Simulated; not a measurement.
# States layer by layer in eight layers of LiCl(001)

The density of states of eight layers of LiCl(001), projected onto the atoms of each layer (LDA, 8 × 8 k-points in the plane). Symbols along the top name the layers, the dashed line is the valence edge. The brightest or darkest 1 % of values share one colour.

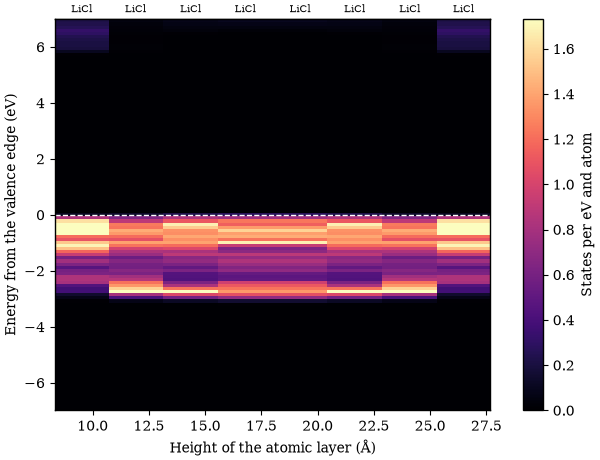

On this mesh of k-points the gap is 5.70 eV, and no layer has states in it.

Values given without a source come from calculations.

The run (SCF and DOS, LDA, LiCl, 16 atoms, k-mesh 8×8×1, cutoff 420 eV) took 13 s on 4 threads of Arm Neoverse V2, shared host.
